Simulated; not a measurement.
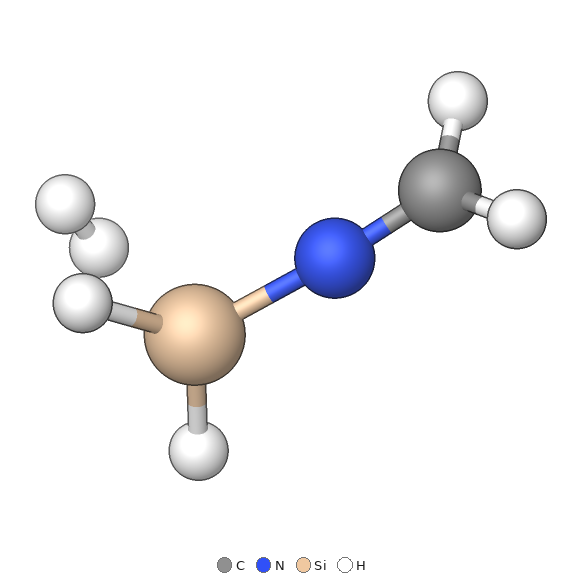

State: charge +1, singlet. The computed structure is the end point of a PBE0-D4/def2-TZVP optimisation. No frequency run is at hand to confirm it as a minimum. Method: RKS PBE0-D4/def2-TZVPP.

Question: Give the dispersion correction at this level.

Answer: −9.9 kJ/mol.

Question: Estimate the HOMO energy (Kohn–Sham orbital).

Answer: −13.45 eV.

Question: What is the HOMO–LUMO gap?

Answer: 6.42 eV.

A run of the PBE0-D4/def2-TZVPP calculation behind this (9 atoms in its input) took 6.5 s of wall time on 2 threads of AMD EPYC. The host was shared, and the program was a development build.
